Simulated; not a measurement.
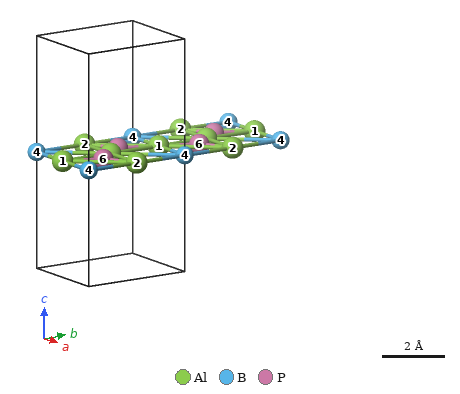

Starting structure of crystalline Al$_{3}$BP$_{2}$ (a generated structure, set up in P6/mmm) (coarse preliminary run). A ball-and-stick model of the cell of the calculation, repeated 1 × 2 × 1 with one cell outlined, seen slightly off an axis.

The calculation used DFT PBE, scalar-relativistic, plane waves, PAW.

The input:
```yaml
crystal:
  lattice:
    - [4.86443288, 0.0, 0.0]
    - [-2.43221644, 4.21272245, 0.0]
    - [0.0, 0.0, 7.60148533]
  atoms:
    - { symbol: Al, position: [0.5, 0.0, 0.5] }
    - { symbol: Al, position: [0.0, 0.5, 0.5] }
    - { symbol: Al, position: [0.5, 0.5, 0.5] }
    - { symbol: B, position: [0.0, 0.0, 0.5] }
    - { symbol: P, position: [0.33333333, 0.66666667, 0.5] }
    - { symbol: P, position: [0.66666667, 0.33333333, 0.5] }
basis:
  ecutwfc: 420
kpoints:
  mp_grid: { grid: [6, 6, 2] }
hamiltonian:
  xc: pbe
scf:
  occupations: { method: gaussian, width: 0.1 }
  lower_state_search: "off"
output:
  forces: true
  stress: true
  eigenvalues: true
relax:
  adjacent_minimum: "off"
  f_tol: 0.04
  max_steps: 70
  cell: { stress_tol: 0.4 }
```

Run as
```bash
dft run input.yaml --threads 1 --pin off --max-ram 2560MiB --backend cpu --events-out ev --progress --plain --runs-dir out
```

What does the optimiser find from here?

The energy falls by 14256 meV per atom in 19 accepted moves (21 points after the start). All forces vanish by symmetry, so only the cell relaxes. Pressure: 162.25 GPa at the start and 0.35 GPa at the end. At 2 points the geometry stayed and the basis and grid were re-selected for the new cell (energy shift of 299 meV per atom at most each time). No atom moves by more than 0.005 Å relative to the cell. The volume changes by +70.7 %, with a = b 4.864 → 7.713 Å (+58.6 %), c 7.601 → 5.161 Å (−32.1 %). Near-neighbour distances that change, for instance: P5–P6 2.808 → 4.453 Å, Al1–Al2 2.432 → 3.857 Å, Al1–B4 2.432 → 3.857 Å, Al1–P5 1.404 → 2.227 Å. Near contacts open: Al1–Al2 (2.43 → 3.86 Å), Al1–Al3 (2.43 → 3.86 Å), Al1–B4 (2.43 → 3.86 Å), Al2–Al3 (2.43 → 3.86 Å). The space group stays P6/mmm (No. 191).

The structure at the end:

```xyz
6
Lattice="7.7131 0.0000 0.0000 -3.8566 6.6798 0.0000 0.0000 0.0000 5.1614" Properties=species:S:1:pos:R:3 pbc="T T T"
Al    3.8566    0.0000    2.5807
Al    5.7849    3.3399    2.5807
Al    1.9283    3.3399    2.5807
B     7.7131    0.0000    2.5807
P     0.0000    4.4532    2.5807
P     3.8566    2.2266    2.5807
```

The end point in the same view:

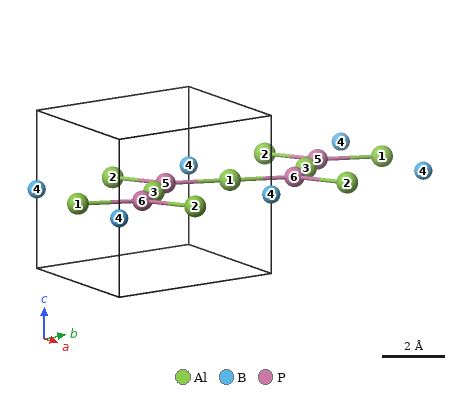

Limits of the set-up: the k-point mesh may be coarse for a cell with partly filled bands.

Cost: the PBE cell relaxation behind this (6 atoms in its input) took 2.1 min of wall time on one thread of Intel Xeon at 2.7 GHz, with a peak memory of 0.48 GiB. The host was shared, so the time is rough. The program was a development build.
